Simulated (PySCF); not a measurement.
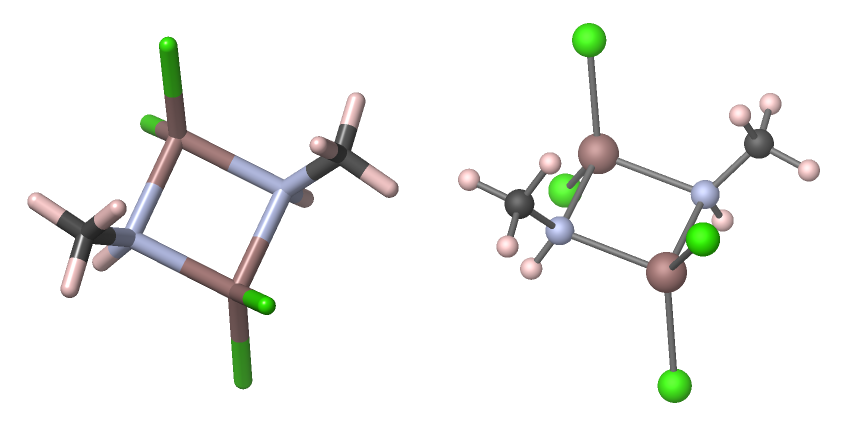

Source: calculation with PySCF.

Two views of one molecule. Colours: indium brown, chlorine green, nitrogen light blue, carbon dark grey, hydrogen pink.

> Count the atoms of each element.

C₂H₈Cl₄In₂N₂, 18 atoms: 2 carbon, 8 hydrogen, 4 chlorine, 2 indium and 2 nitrogen.

> Count the bonded pairs by element.

6 C–H, 4 Cl–In, 4 In–N, 2 C–N, 2 N–H. Sticks follow a distance rule.

Cost: the PBE0-D3(BJ)/def2-SVP geometry optimisation behind this (18 atoms in its input) took 18 min of wall time on one thread of Arm Neoverse V2, with a peak memory of 1.5 GiB. The host was shared with other jobs, which can slow a run.
